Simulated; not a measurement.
## Run report: Gd$_{3}$LuNi$_{20}$, geometry relaxation

System: Gd$_{3}$LuNi$_{20}$ (24 atoms in the cell).
Method: DFT PBEsol, scalar-relativistic, plane waves, PAW.

The run did not end well. It belongs to a series of runs on one base structure; here: 1 Lu, 3 Gd on the 4 sites of Lu, cell and atoms relaxed. Figures and captions count atoms from 1; the log counts them from 0 in places.

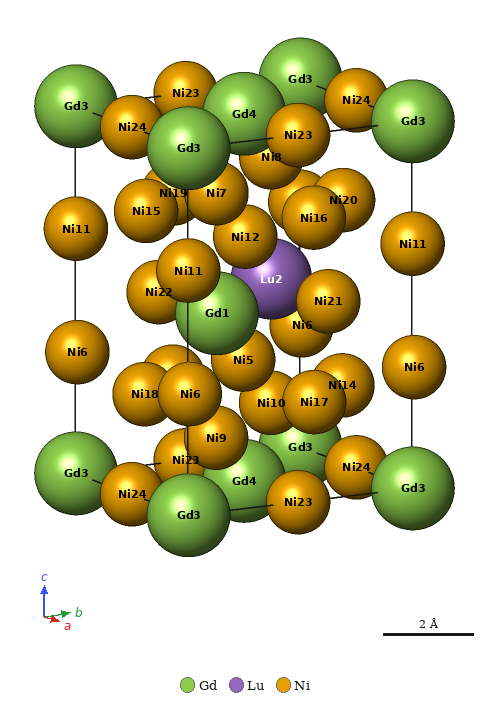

The structure as given in the input (spheres-only view of the cell of the calculation, seen slightly off an axis; atoms are numbered from 1 in the order of the input). An atom can appear more than once, as a periodic image.

The input:
```yaml
crystal:
  lattice:
    - [2.4042087924, -4.1642117805, 3.9013214054]
    - [-2.4042087924, 4.1642117805, 3.9013214054]
    - [-7.2126263772, -4.1642117805, 0.0]
  atoms:
    - { symbol: Gd, position: [0.7485389638, 0.2565495069, 0.5030599622], spin: 7.0 }
    - { symbol: Lu, position: [0.2470164242, 0.7508044425, 0.5037479681] }
    - { symbol: Gd, position: [0.0066713584, 1.0007997028, 1.0010465688], spin: 7.0 }
    - { symbol: Gd, position: [0.5029312463, 0.501317107, 1.0007500206], spin: 7.0 }
    - { symbol: Ni, position: [0.5043245575, 0.4961229989, 0.3318099048], spin: 0.31 }
    - { symbol: Ni, position: [1.0078573305, 0.0056962922, 0.3311344565], spin: 0.31 }
    - { symbol: Ni, position: [0.7522254602, 0.2527312409, 0.8310261247], spin: 0.31 }
    - { symbol: Ni, position: [0.2501883906, 0.7488543561, 0.8354639101], spin: 0.31 }
    - { symbol: Ni, position: [0.7478520372, 0.2531372999, 0.1643598381], spin: 0.31 }
    - { symbol: Ni, position: [0.256742252, 0.7443959942, 0.1675501077], spin: 0.31 }
    - { symbol: Ni, position: [0.0028671006, 1.0017843448, 0.667208327], spin: 0.31 }
    - { symbol: Ni, position: [0.5081833895, 0.5032152762, 0.6666268865], spin: 0.31 }
    - { symbol: Ni, position: [0.125159479, 0.3724877895, 0.2508760632], spin: 0.42 }
    - { symbol: Ni, position: [0.6231866775, 0.8788332658, 0.2468833778], spin: 0.42 }
    - { symbol: Ni, position: [0.3766993626, 0.1273285968, 0.7490194077], spin: 0.42 }
    - { symbol: Ni, position: [0.8740700767, 0.6257158679, 0.7512472916], spin: 0.42 }
    - { symbol: Ni, position: [0.875608143, 0.6266836158, 0.248748915], spin: 0.42 }
    - { symbol: Ni, position: [0.3741283555, 0.121639595, 0.2499357337], spin: 0.42 }
    - { symbol: Ni, position: [0.1256198316, 0.3740914676, 0.7499926524], spin: 0.42 }
    - { symbol: Ni, position: [0.6299776567, 0.8784551521, 0.7525318942], spin: 0.42 }
    - { symbol: Ni, position: [0.7522639703, 0.7510111903, 0.5000055104], spin: 0.42 }
    - { symbol: Ni, position: [0.2443864103, 0.2495519853, 0.5038373684], spin: 0.42 }
    - { symbol: Ni, position: [-0.0075565126, 0.4962816087, -0.0010818298], spin: 0.42 }
    - { symbol: Ni, position: [0.501474491, 0.0020586873, 0.0006862108], spin: 0.42 }
basis:
  ecutwfc: 420
kpoints:
  mp_grid: { grid: [4, 4, 4] }
hamiltonian:
  xc: pbesol
scf:
  occupations: { method: gaussian, width: 0.05 }
  lower_state_search: "off"
output:
  forces: true
  stress: true
  eigenvalues: true
  populations: true
  hubbard: { sites: [{ species: Gd, l: f }] }
magnetization:
  spin_polarized: true
relax:
  adjacent_minimum: "off"
  f_tol: 0.03
  max_steps: 45
  cell: { stress_tol: 0.2 }
```

Run on 8 threads of Arm Neoverse V2, 24 GiB of memory available, shared host.

Command:
```bash
dft run input.yaml --threads 8 --pin off --max-ram 14336MiB --backend cpu --events-out ev --progress --plain --runs-dir out
```

Output:
```
Gd: projections on atomic orbitals take those of the free atom [Kr 4d10] 4f7 5s2 5p6 5d1 6s2, of charge +0.00 (hamiltonian.pseudopotentials.projection_atoms); the dataset's partial waves leave at most 2.5e-4 of an orbital's norm unspanned inside its sphere
Lu: projections on atomic orbitals take those of the free atom [Kr 4d10] 4f14 5s2 5p6 5d1 6s2, of charge +0.00 (hamiltonian.pseudopotentials.projection_atoms); the dataset's partial waves leave at most 5.1e-5 of an orbital's norm unspanned inside its sphere
Engine: dft, aarch64-unknown-linux-gnu
Pseudopotentials: kind: paw
Pseudopotential: Gd, paw, valence charge 18, recommended cutoff 420 eV (normal), Gd.paw
Pseudopotential: Lu, paw, valence charge 25, recommended cutoff 420 eV (normal), Lu.paw
Pseudopotential: Ni, paw, valence charge 18, recommended cutoff 420 eV (normal), Ni.paw
Functional definition: PBEsol
  exchange = pbesol_x
  correlation = pbesol_c
Crystal: 24 atoms, lattice volume = 312.469 Å³
Basis set: ecut = 420 eV, 6139 PW (Γ), exchange–correlation on 90×90×120 points (8 copies of the dense FFT grid, shifted against one another)
Bands: 281, of which v1, the nominal top of the filled ones, is band 220 counted from 1 (219 counted from 0)
Symmetry: 1 space group operations
Space group: P1 (ITA 1), of the structure as read, at distance tolerance 6.8e-5 Å
Magnetic group: BNS 1.1 (UNI 1), of the structure as read, at distance tolerance 6.8e-5 Å
k-points: 36 of 64 (time reversal used)
Non-local potential: Gd, projectors of the file, l = 0: 3, l = 1: 2, l = 2: 2, l = 3: 3
Non-local potential: Lu, projectors of the file, l = 0: 3, l = 1: 2, l = 2: 2, l = 3: 3
Non-local potential: Ni, projectors of the file, l = 0: 3, l = 1: 2, l = 2: 3, l = 3: 1
PAW form: soft (Blöchl's): semilocal exchange-correlation on the pseudo side does not see the compensation charge
PAW frozen core: Gd, regenerated for the run's functional, and the local potential with it (the file was generated under x = pbe(κ = 0.804, μ = 0.2195149727645171), c = pbe(β = 0.06672455060314922))
PAW frozen core: Lu, regenerated for the run's functional, and the local potential with it (the file was generated under x = pbe(κ = 0.804, μ = 0.2195149727645171), c = pbe(β = 0.06672455060314922))
PAW frozen core: Ni, regenerated for the run's functional, and the local potential with it (the file was generated under x = pbe(κ = 0.804, μ = 0.2195149727645171), c = pbe(β = 0.06672455060314922))
PAW one-centre angular grid: Gd, 590 points (default); XC on 64 Gauss nodes
PAW one-centre angular grid: Lu, 590 points (default); XC on 64 Gauss nodes
PAW one-centre angular grid: Ni, 590 points (default); XC on 64 Gauss nodes
Initial density: superposition of atomic densities (chi_scale 0.1, normalization cell, long waves kept (reshape's long-wave potential 0.00 eV rms))
Starting moments: Σ|m| = 28.52 μB on 23 of 24 sites
Initial wavefunctions: pseudopotential atomic-orbital guess
Functional: x = pbesol(κ = 0.804, μ = 0.12345679012345678), c = pbesol(β = 0.046)
SCF iter   1: F=—  HF=-158396.470300 eV  |F-HF|=—  |Δ(HF+E_count)|=         —  Δρ=1.52e-1 (↑1.52e-1 ↓1.39e-1)  dr2=3.73e1  dr2_m=4.96e1  M=25.589 μB ∫|m|=25.761 μB  β_m=0.30  ethr=3.10e-3  ⟨swp⟩=5.3  Hψ=72709  notcnv=0  defer=114
preconditioner: auto → Kerker (q_TF=auto, 2.887 Å⁻¹)  [metal: Δε(μ)=0.002 eV  Ē_g=8.318 eV  σ=0.050 eV  W_gap=0.03  n_scr=120 (ndim 8)  ℏωp=34.6 eV  f_vac=0.000  D(μ)=31.08/eV (n_scr^D=400)]
spin=Collinear: Kerker preconditioning applied to the charge; magnetization (m = ρ↑ − ρ↓) channel mixes plain (no charge-response kernel on spin).
SCF iter   2: F=—  HF=-158399.149155 eV  |F-HF|=—  |Δ(HF+E_count)|=    2.68e0  Δρ=1.37e-1 (↑1.02e-1 ↓1.37e-1)  dr2=2.39e1  dr2_m=3.42e1  M=25.983 μB ∫|m|=26.169 μB  β_m=0.30  ethr=3.10e-3  ⟨swp⟩=3.5  Hψ=39098  notcnv=0  defer=2924
SCF iter   3: F=—  HF=-158399.863584 eV  |F-HF|=—  |Δ(HF+E_count)|=   7.14e-1  Δρ=9.06e-2 (↑7.25e-2 ↓9.06e-2)  dr2=6.85e0  dr2_m=1.78e1  M=25.758 μB ∫|m|=26.042 μB  β_m=0.30  ethr=3.10e-3  ⟨swp⟩=3.1  Hψ=39949  notcnv=0  defer=3018
SCF iter   4: F=—  HF=-158400.968816 eV  |F-HF|=—  |Δ(HF+E_count)|=    1.11e0  Δρ=6.33e-2 (↑5.18e-2 ↓6.33e-2)  dr2=2.22e0  dr2_m=9.07e0  M=25.695 μB ∫|m|=26.023 μB  β_m=0.30  ethr=1.56e-3  ⟨swp⟩=2.6  Hψ=31842  notcnv=0  defer=3018
SCF iter   5: F=—  HF=-158401.783791 eV  |F-HF|=—  |Δ(HF+E_count)|=   8.15e-1  Δρ=4.80e-2 (↑3.91e-2 ↓4.80e-2)  dr2=4.49e0  dr2_m=4.69e0  M=25.623 μB ∫|m|=26.000 μB  β_m=0.30  ethr=5.05e-4  ⟨swp⟩=3.5  Hψ=36027  notcnv=0  defer=3016
SCF iter   6: F=—  HF=-158401.998535 eV  |F-HF|=—  |Δ(HF+E_count)|=   2.15e-1  Δρ=3.11e-2 (↑3.11e-2 ↓3.08e-2)  dr2=5.03e-1  dr2_m=2.65e0  M=25.574 μB ∫|m|=26.004 μB  β_m=0.30  ethr=5.05e-4  ⟨swp⟩=3.3  Hψ=34784  notcnv=0  defer=3022
SCF iter   7: F=—  HF=-158402.102048 eV  |F-HF|=—  |Δ(HF+E_count)|=   1.04e-1  Δρ=2.47e-2 (↑2.20e-2 ↓2.47e-2)  dr2=1.02e0  dr2_m=1.36e0  M=25.534 μB ∫|m|=26.002 μB  β_m=0.30  ethr=1.15e-4  ⟨swp⟩=4.8  Hψ=37843  notcnv=0  defer=3027
SCF iter   8: F=—  HF=-158402.117733 eV  |F-HF|=—  |Δ(HF+E_count)|=   1.57e-2  Δρ=1.69e-2 (↑1.45e-2 ↓1.69e-2)  dr2=1.69e-1  dr2_m=6.81e-1  M=25.503 μB ∫|m|=26.005 μB  β_m=0.30  ethr=1.15e-4  ⟨swp⟩=4.3  Hψ=35650  notcnv=0  defer=3014
Mixer restart at iter 8: flushing history
spin-set hold released at iteration 8 (site moments contracting): the magnetisation degrees of freedom join the quasi-Newton model from the next iteration; the mixer history was flushed
SCF iter   9: F=—  HF=-158402.159275 eV  |F-HF|=—  |Δ(HF+E_count)|=   4.15e-2  Δρ=1.20e-2 (↑1.20e-2 ↓1.16e-2)  dr2=2.53e-1  dr2_m=3.37e-1  M=25.468 μB ∫|m|=25.995 μB  β_m=0.59  ethr=3.84e-5  ⟨swp⟩=3.8  Hψ=36163  notcnv=0  defer=3008
SCF iter  10: F=—  HF=-158402.357278 eV  |F-HF|=—  |Δ(HF+E_count)|=   1.98e-1  Δρ=2.13e-2 (↑1.62e-2 ↓2.13e-2)  dr2=4.70e0  dr2_m=9.34e-2  M=25.438 μB ∫|m|=26.005 μB  β_m=0.40  ethr=3.84e-5  ⟨swp⟩=3.8  Hψ=41499  notcnv=0  defer=2989  recentre
SCF iter  11: F=—  HF=-158402.294136 eV  |F-HF|=—  |Δ(HF+E_count)|=   6.31e-2  Δρ=1.25e-2 (↑9.83e-3 ↓1.25e-2)  dr2=1.61e0  dr2_m=4.88e-2  M=25.461 μB ∫|m|=26.056 μB  β_m=0.38  ethr=3.84e-5  ⟨swp⟩=5.7  Hψ=39417  notcnv=0  defer=2989
SCF iter  12: F=—  HF=-158402.234598 eV  |F-HF|=—  |Δ(HF+E_count)|=   5.95e-2  Δρ=5.48e-3 (↑4.10e-3 ↓5.48e-3)  dr2=2.59e-1  dr2_m=3.10e-3  M=25.447 μB ∫|m|=26.077 μB  β_m=0.28  ethr=3.84e-5  ⟨swp⟩=3.6  Hψ=40022  notcnv=0  defer=3012
SCF iter  13: F=—  HF=-158402.222865 eV  |F-HF|=—  |Δ(HF+E_count)|=   1.17e-2  Δρ=1.44e-3 (↑6.73e-4 ↓1.44e-3)  dr2=7.48e-3  dr2_m=2.01e-3  M=25.468 μB ∫|m|=26.099 μB  β_m=0.38  ethr=3.84e-5  ⟨swp⟩=2.3  Hψ=31465  notcnv=0  defer=3011
SCF iter  14: F=—  HF=-158402.222722 eV  |F-HF|=—  |Δ(HF+E_count)|=   1.43e-4  Δρ=1.59e-3 (↑1.07e-3 ↓1.59e-3)  dr2=1.31e-2  dr2_m=2.26e-3  M=25.506 μB ∫|m|=26.149 μB  β_m=0.38  ethr=1.70e-6  ⟨swp⟩=2.0  Hψ=31750  notcnv=0  defer=3011
SCF iter  15: F=—  HF=-158402.222902 eV  |F-HF|=—  |Δ(HF+E_count)|=   1.79e-4  Δρ=1.52e-3 (↑1.52e-3 ↓1.52e-3)  dr2=1.88e-2  dr2_m=2.41e-3  M=25.555 μB ∫|m|=26.212 μB  β_m=0.38  ethr=1.70e-6  ⟨swp⟩=2.0  Hψ=26618  notcnv=0  defer=3011
SCF iter  16: F=—  HF=-158402.224157 eV  |F-HF|=—  |Δ(HF+E_count)|=   1.26e-3  Δρ=1.94e-3 (↑1.94e-3 ↓1.93e-3)  dr2=2.79e-2  dr2_m=3.07e-3  M=25.695 μB ∫|m|=26.381 μB  β_m=0.38  ethr=1.70e-6  ⟨swp⟩=2.0  Hψ=27785  notcnv=0  defer=3011
SCF iter  17: F=—  HF=-158402.225891 eV  |F-HF|=—  |Δ(HF+E_count)|=   1.73e-3  Δρ=2.54e-3 (↑2.21e-3 ↓2.54e-3)  dr2=4.65e-2  dr2_m=4.13e-3  M=25.879 μB ∫|m|=26.602 μB  β_m=0.07  ethr=1.70e-6  ⟨swp⟩=2.0  Hψ=32718  notcnv=0  defer=3011
SCF iter  18: F=—  HF=-158402.224627 eV  |F-HF|=—  |Δ(HF+E_count)|=   1.26e-3  Δρ=1.54e-3 (↑1.53e-3 ↓1.54e-3)  dr2=1.04e-2  dr2_m=3.95e-3  M=25.959 μB ∫|m|=26.690 μB  β_m=0.28  ethr=1.70e-6  ⟨swp⟩=2.1  Hψ=26043  notcnv=0  defer=3011
SCF iter  19: F=—  HF=-158402.226662 eV  |F-HF|=—  |Δ(HF+E_count)|=   2.04e-3  Δρ=1.43e-3 (↑1.17e-3 ↓1.43e-3)  dr2=5.05e-3  dr2_m=3.94e-3  M=26.315 μB ∫|m|=27.111 μB  β_m=0.58  ethr=1.70e-6  ⟨swp⟩=2.0  Hψ=29533  notcnv=0  defer=3011
SCF iter  20: F=—  HF=-158402.227328 eV  |F-HF|=—  |Δ(HF+E_count)|=   6.66e-4  Δρ=1.86e-3 (↑1.24e-3 ↓1.86e-3)  dr2=1.80e-2  dr2_m=3.37e-3  M=26.333 μB ∫|m|=27.124 μB  β_m=0.26  ethr=1.15e-6  ⟨swp⟩=2.1  Hψ=30985  notcnv=0  defer=3011
SCF iter  21: F=—  HF=-158402.227749 eV  |F-HF|=—  |Δ(HF+E_count)|=   4.20e-4  Δρ=1.22e-3 (↑1.04e-3 ↓1.22e-3)  dr2=3.99e-3  dr2_m=2.77e-3  M=26.458 μB ∫|m|=27.272 μB  β_m=0.68  ethr=1.15e-6  ⟨swp⟩=2.0  Hψ=29367  notcnv=0  defer=3011
SCF iter  22: F=—  HF=-158402.229986 eV  |F-HF|=—  |Δ(HF+E_count)|=   2.24e-3  Δρ=2.49e-3 (↑1.83e-3 ↓2.49e-3)  dr2=4.62e-2  dr2_m=2.16e-3  M=26.534 μB ∫|m|=27.364 μB  β_m=0.06  ethr=9.09e-7  ⟨swp⟩=2.0  Hψ=32606  notcnv=0  defer=3011  recentre
SCF iter  23: F=—  HF=-158402.227932 eV  |F-HF|=—  |Δ(HF+E_count)|=   2.05e-3  Δρ=9.16e-4 (↑9.16e-4 ↓6.22e-4)  dr2=4.63e-4  dr2_m=1.61e-3  M=26.545 μB ∫|m|=27.374 μB  β_m=0.10  ethr=9.09e-7  ⟨swp⟩=2.0  Hψ=32387  notcnv=0  defer=3012
SCF iter  24: F=—  HF=-158402.228506 eV  |F-HF|=—  |Δ(HF+E_count)|=   5.74e-4  Δρ=3.52e-4 (↑3.11e-4 ↓3.52e-4)  dr2=5.16e-4  dr2_m=1.45e-4  M=26.762 μB ∫|m|=27.652 μB  β_m=0.37  ethr=1.05e-7  ⟨swp⟩=2.9  Hψ=37354  notcnv=0  defer=3012
SCF iter  25: F=—  HF=-158402.228539 eV  |F-HF|=—  |Δ(HF+E_count)|=   3.30e-5  Δρ=4.08e-4 (↑3.26e-4 ↓4.08e-4)  dr2=7.70e-4  dr2_m=2.33e-4  M=26.703 μB ∫|m|=27.577 μB  β_m=0.41  ethr=1.05e-7  ⟨swp⟩=2.0  Hψ=28826  notcnv=0  defer=3012
SCF iter  26: F=—  HF=-158402.228585 eV  |F-HF|=—  |Δ(HF+E_count)|=   4.60e-5  Δρ=4.33e-4 (↑2.68e-4 ↓4.33e-4)  dr2=1.17e-3  dr2_m=1.11e-4  M=26.731 μB ∫|m|=27.617 μB  β_m=0.41  ethr=1.05e-7  ⟨swp⟩=2.0  Hψ=29934  notcnv=0  defer=3012
SCF iter  27: F=—  HF=-158402.228629 eV  |F-HF|=—  |Δ(HF+E_count)|=   4.36e-5  Δρ=4.32e-4 (↑2.80e-4 ↓4.32e-4)  dr2=1.21e-3  dr2_m=5.88e-5  M=26.749 μB ∫|m|=27.644 μB  β_m=0.37  ethr=1.05e-7  ⟨swp⟩=2.0  Hψ=30382  notcnv=0  defer=3012
SCF iter  28: F=—  HF=-158402.228632 eV  |F-HF|=—  |Δ(HF+E_count)|=   3.65e-6  Δρ=3.75e-4 (↑2.50e-4 ↓3.75e-4)  dr2=9.67e-4  dr2_m=3.57e-5  M=26.755 μB ∫|m|=27.654 μB  β_m=0.31  ethr=1.05e-7  ⟨swp⟩=2.0  Hψ=28443  notcnv=0  defer=3012
SCF iter  29: F=—  HF=-158402.228612 eV  |F-HF|=—  |Δ(HF+E_count)|=   2.08e-5  Δρ=1.64e-4 (↑8.90e-5 ↓1.64e-4)  dr2=1.28e-4  dr2_m=1.43e-5  M=26.754 μB ∫|m|=27.655 μB  β_m=0.36  ethr=1.05e-7  ⟨swp⟩=2.0  Hψ=25083  notcnv=0  defer=3012
SCF iter  30: F=—  HF=-158402.228613 eV  |F-HF|=—  |Δ(HF+E_count)|=   1.70e-6  Δρ=2.02e-4 (↑1.23e-4 ↓2.02e-4)  dr2=2.75e-4  dr2_m=8.33e-6  M=26.747 μB ∫|m|=27.647 μB  β_m=0.30  ethr=2.93e-8  ⟨swp⟩=2.0  Hψ=30898  notcnv=0  defer=3012
SCF iter  31: F=—  HF=-158402.228602 eV  |F-HF|=—  |Δ(HF+E_count)|=   1.09e-5  Δρ=7.39e-5 (↑6.09e-5 ↓7.39e-5)  dr2=4.35e-5  dr2_m=2.61e-6  M=26.747 μB ∫|m|=27.647 μB  β_m=0.36  ethr=2.93e-8  ⟨swp⟩=2.0  Hψ=28674  notcnv=0  defer=3012
SCF iter  32: F=—  HF=-158402.228353 eV  |F-HF|=—  |Δ(HF+E_count)|=   2.49e-4  Δρ=9.38e-5 (↑4.23e-5 ↓9.38e-5)  dr2=5.69e-5  dr2_m=3.05e-6  M=26.749 μB ∫|m|=27.650 μB  β_m=0.36  ethr=9.91e-9  ⟨swp⟩=2.4  Hψ=34396  notcnv=0  defer=3012
SCF iter  33: F=—  HF=-158402.228351 eV  |F-HF|=—  |Δ(HF+E_count)|=   1.96e-6  Δρ=6.05e-5 (↑5.02e-5 ↓6.05e-5)  dr2=3.35e-5  dr2_m=8.50e-7  M=26.748 μB ∫|m|=27.650 μB  β_m=0.33  ethr=9.91e-9  ⟨swp⟩=2.0  Hψ=24063  notcnv=0  defer=3012
SCF iter  34: F=—  HF=-158402.228351 eV  |F-HF|=—  |Δ(HF+E_count)|=   2.55e-7  Δρ=3.95e-5 (↑3.03e-5 ↓3.95e-5)  dr2=8.56e-6  dr2_m=6.36e-7  M=26.749 μB ∫|m|=27.650 μB  β_m=0.45  ethr=7.63e-9  ⟨swp⟩=1.6  Hψ=17840  notcnv=0  defer=3012
SCF iter  35: F=—  HF=-158402.228353 eV  |F-HF|=—  |Δ(HF+E_count)|=   1.18e-6  Δρ=3.84e-5 (↑3.17e-5 ↓3.84e-5)  dr2=1.18e-5  dr2_m=3.71e-7  M=26.750 μB ∫|m|=27.651 μB  β_m=0.45  ethr=1.95e-9  ⟨swp⟩=2.0  Hψ=31766  notcnv=0  defer=3012
SCF iter  36: F=—  HF=-158402.228353 eV  |F-HF|=—  |Δ(HF+E_count)|=   4.42e-7  Δρ=5.30e-5 (↑2.06e-5 ↓5.30e-5)  dr2=1.79e-5  dr2_m=8.88e-7  M=26.750 μB ∫|m|=27.652 μB  β_m=0.34  ethr=1.95e-9  ⟨swp⟩=2.0  Hψ=28700  notcnv=0  defer=3012
SCF iter  37: F=—  HF=-158402.228353 eV  |F-HF|=—  |Δ(HF+E_count)|=   3.30e-7  Δρ=3.68e-5 (↑2.01e-5 ↓3.68e-5)  dr2=7.66e-6  dr2_m=3.43e-7  M=26.750 μB ∫|m|=27.652 μB  β_m=0.25  ethr=1.95e-9  ⟨swp⟩=2.2  Hψ=25064  notcnv=0  defer=3012
SCF iter  38: F=—  HF=-158402.228352 eV  |F-HF|=—  |Δ(HF+E_count)|=   4.04e-7  Δρ=1.54e-5 (↑5.85e-6 ↓1.54e-5)  dr2=1.12e-6  dr2_m=1.59e-7  M=26.750 μB ∫|m|=27.652 μB  β_m=0.30  ethr=1.75e-9  ⟨swp⟩=1.4  Hψ=19338  notcnv=0  defer=3012
SCF iter  39: F=—  HF=-158402.228352 eV  |F-HF|=—  |Δ(HF+E_count)|=   2.06e-8  Δρ=1.45e-5 (↑6.67e-6 ↓1.45e-5)  dr2=1.20e-6  dr2_m=7.18e-8  M=26.750 μB ∫|m|=27.651 μB  β_m=0.23  ethr=2.55e-10  ⟨swp⟩=2.0  Hψ=32046  notcnv=0  defer=3012
SCF iter  40: F=—  HF=-158402.228352 eV  |F-HF|=—  |Δ(HF+E_count)|=   3.09e-8  Δρ=6.66e-6 (↑3.10e-6 ↓6.66e-6)  dr2=1.57e-7  dr2_m=3.87e-8  M=26.750 μB ∫|m|=27.651 μB  β_m=0.28  ethr=2.55e-10  ⟨swp⟩=1.8  Hψ=20453  notcnv=0  defer=3012
SCF iter  41: F=—  HF=-158402.228352 eV  |F-HF|=—  |Δ(HF+E_count)|=   3.76e-8  Δρ=4.53e-6 (↑2.90e-6 ↓4.53e-6)  dr2=1.25e-7  dr2_m=1.22e-8  M=26.750 μB ∫|m|=27.651 μB  β_m=0.32  ethr=2.28e-11  ⟨swp⟩=12.6  Hψ=119334  notcnv=0
SCF iter  42: F=—  HF=-158402.228352 eV  |F-HF|=—  |Δ(HF+E_count)|=  6.69e-10  Δρ=6.67e-6 (↑3.71e-6 ↓6.67e-6)  dr2=2.80e-7  dr2_m=1.25e-8  M=26.750 μB ∫|m|=27.651 μB  β_m=0.24  ethr=2.28e-11  ⟨swp⟩=4.0  Hψ=66754  notcnv=0
```

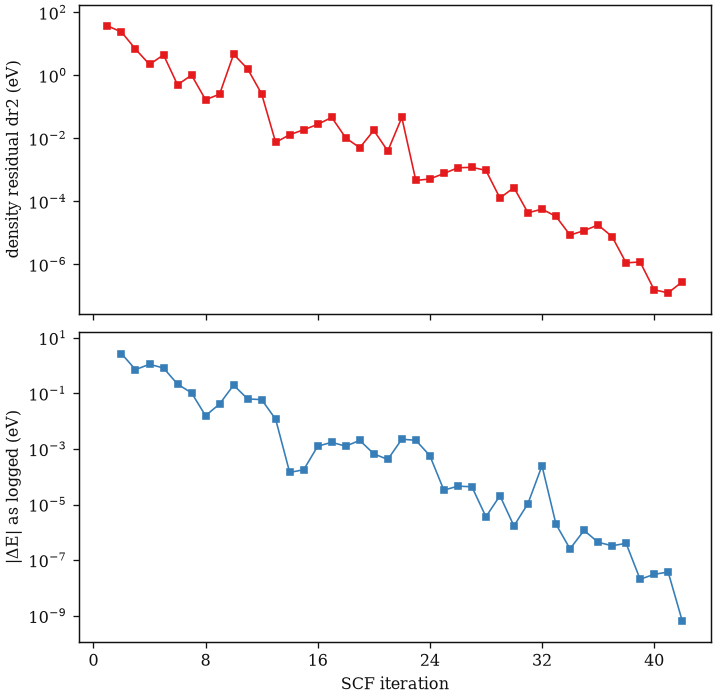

Convergence of the self-consistent field: density residual dr2 and size of the energy change against the SCF iteration. The run ended after 42 iterations.

Outcome:

- outcome: stopped at the time limit
- wall time: 8.4 min (CPU time 65 min)
- peak memory: 6.3 GiB

Diagnosis:

The run was cut off by its time limit, so the output is incomplete. The electronic state found may not be the lowest one.
